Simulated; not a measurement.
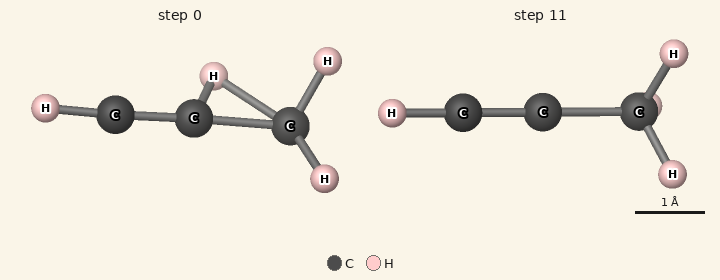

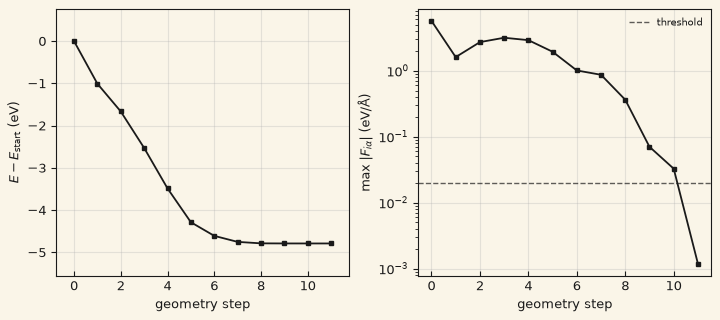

First and last geometry of a relaxation of C3H4, with the history of the run. A ball-and-stick model, seen at a tilt.

The run was meant to prepare an end point of a later path (hydrogen shift) calculation, from a guessed geometry; whether the relaxed structure still is that end point isn't judged here.

Level of theory: RKS PBE0-D4/def2-TZVP.

The input:
```yaml
crystal:
  periodic: [false, false, false]
  atoms:
    - { symbol: C, position_ang: [-1.3233, -0.7081, -0.7827] }
    - { symbol: C, position_ang: [-0.4167, -0.2043, -0.2394] }
    - { symbol: C, position_ang: [0.7227, 0.3629, 0.4253] }
    - { symbol: H, position_ang: [-2.1486, -1.0624, -1.2917] }
    - { symbol: H, position_ang: [-0.49131, 0.88274, -0.2097] }
    - { symbol: H, position_ang: [0.4624, 0.8839, 1.3622] }
    - { symbol: H, position_ang: [1.4994, -0.4222, 0.6991] }
basis:
  gaussian: { orbitals: def2-TZVP }
hamiltonian:
  xc: pbe0
  dispersion: d4
relax:
  f_tol: 0.02
  max_steps: 50
output:
  orbitals: {}
```

Launched with:
```bash
dft run input.yaml --threads 2 --pin off --max-ram 3072MiB --backend cpu --events-out ev --progress --plain --runs-dir out
```

> Read the history and describe the run.

It converged. The energy falls by 4.789 eV in 11 geometry steps. The largest force component goes from 5.7 to 0.0012 eV/Å. The largest move after the best rigid fit is that of H5, 1.26 Å. Largest moves by element: H 1.26 Å, C 0.27 Å. Some distances before and after: C2–H5 1.090 → 2.103 Å, C3–H5 1.465 → 1.092 Å, C3–H7 1.138 → 1.092 Å, C1–H4 1.032 → 1.064 Å. Bonds break: C2–H5 (1.09 → 2.10 Å). Among the angles between lasting bonds that change: C2–C1–H4 174.5° → 180.0°, C1–C2–C3 177.7° → 180.0°, C2–C3–H6 113.1° → 110.9°.

Timing: the PBE0-D4/def2-TZVP relaxation behind this (7 atoms in its input) took 18 s of wall time on 2 threads of Intel Xeon at 2.8 GHz (Skylake/Cascade Lake), with a peak memory of 0.19 GiB. The host was shared with other jobs. The program was a development build.
